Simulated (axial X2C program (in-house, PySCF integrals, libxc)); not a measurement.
# Run report: BiMg, relativistic diatomic calculation

BiMg, single determinant with M_S = 1/2 and |Λ| = 0 (not the lowest found). Computed at this level: PBE0, spin-free X2C-1e, Bi dyall-cv3z, Mg dyall-cv3z (cores contracted) (axial X2C program (in-house, PySCF integrals, libxc)).

**Input file**
```
{"zs": [83, 12], "q": 0, "bas": ["dyall-cv3z", "dyall-cv3z"], "levels": ["PBE0", "HF", "LDA"], "cc": true, "r0": 2.9, "thr": -1.0, "nmax": 90, "npts": 10, "nst": 2, "ntry": 6}
```

The line is the task of a batch: nuclear charges, charge, bases, the levels to run, a first guess of the distance and further settings. This report covers PBE0 without spin-orbit coupling. The log is that of the reference distance 2.846 Å.

Hardware: 1 thread of INTEL XEON PLATINUM @ 2.30GHz (Emerald Rapids), 24 GiB of memory available, shared host.

The run was one of a batch that the task file lists, launched with:
```bash
python <driver script> task.json out
```

**Output**
```
spin-free X2C-1e  PBE0
basis functions 239  fitting functions 1166  grid points 5083
iter        total energy     max residual
   1     -21735.080789782     2.29e+01
   2     -21735.688014309     7.37e-01
   3     -21735.696664256     1.28e-01
   4     -21735.697703394     1.44e-01
   5     -21735.698124969     2.58e-02
   6     -21735.698137923     5.42e-03
   7     -21735.698142537     5.05e-03
   8     -21735.698143115     7.97e-04
   9     -21735.698143270     5.73e-04
  10     -21735.698143278     2.09e-04
  11     -21735.698143280     4.62e-05
  12     -21735.698143280     2.98e-05
  13     -21735.698143280     2.19e-06
converged
one-electron -30089.93816464  Coulomb 8589.00140745  exact exchange -103.40496885  xc functional -316.54984734  nuclear repulsion 185.19343010
```

**The points of the curve**

```tsv
R (Å)	E (hartree)	dipole (D; origin at the first atom, positive when the second is positive)	highest filled (eV)	lowest empty (eV)
2.476	−21735.680646	0.49	−4.34	−3.21
2.590	−21735.690418	0.71	−4.40	−3.09
2.675	−21735.694746	0.87	−4.44	−3.00
2.761	−21735.697187	1.04	−4.48	−2.93
2.846	−21735.698143	1.20	−4.52	−2.86
2.946	−21735.697848	1.37	−4.55	−2.79
3.045	−21735.696491	1.53	−4.59	−2.73
3.173	−21735.693669	1.71	−4.63	−2.71
3.330	−21735.689385	1.86	−4.68	−2.83
```

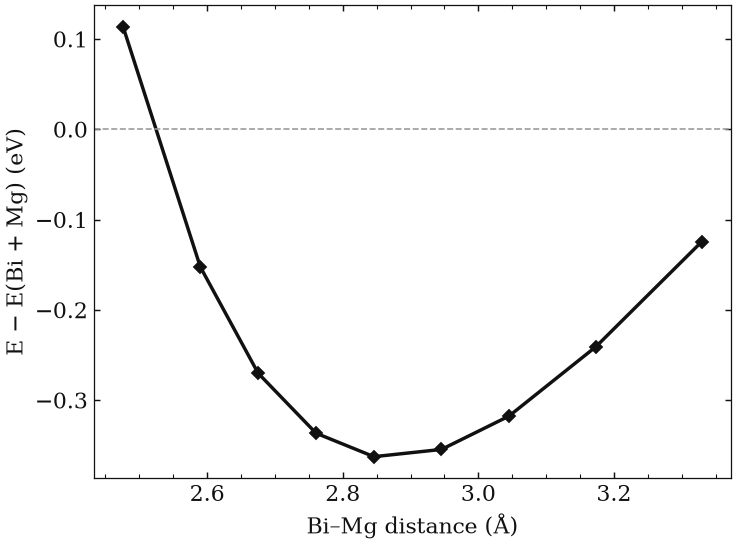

**Figure 1.** Energy at 9 bond lengths, for one set of occupations held fixed; the line joins the points. A polynomial of degree 6 through 9 points gives rₑ = 2.873 Å, ωₑ = 219.7 cm⁻¹, ωₑxₑ = 1.1 cm⁻¹ and Bₑ = 0.09490 cm⁻¹. The minimum lies 0.36 eV below Bi + Mg, each computed as one determinant at the same level.

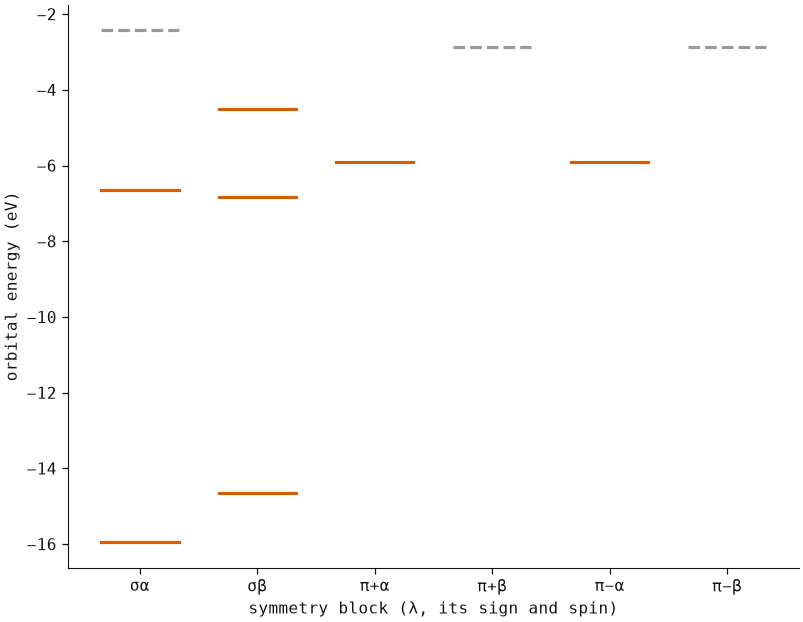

**Figure 2.** Orbital energies near the frontier at 2.85 Å, filled (solid) and empty (dashed); a label such as π−α means λ = −1 and α spin. The highest filled orbital (σβ; 36 % Mg p, 34 % Bi p) lies at −4.52 eV, the lowest empty one (π+β; 80 % Bi p, 18 % Mg p) at −2.86 eV.

**Key numbers**

- outcome: converged
- bond length rₑ: 2.873 Å
- ωₑ: 219.7 cm⁻¹
- energy at the minimum: −21735.69819 hartree
- depth below the fragments: 0.36 eV
- largest ⟨S²⟩ along the curve: 1.77
- wall time: 12 s
- peak memory: 0.62 GiB

**Notes**

⟨S²⟩ reaches 1.77 where a pure state of this multiplicity has 0.75, so the determinant is spin-contaminated. To bear in mind: 9 of the 10 points asked for were kept.
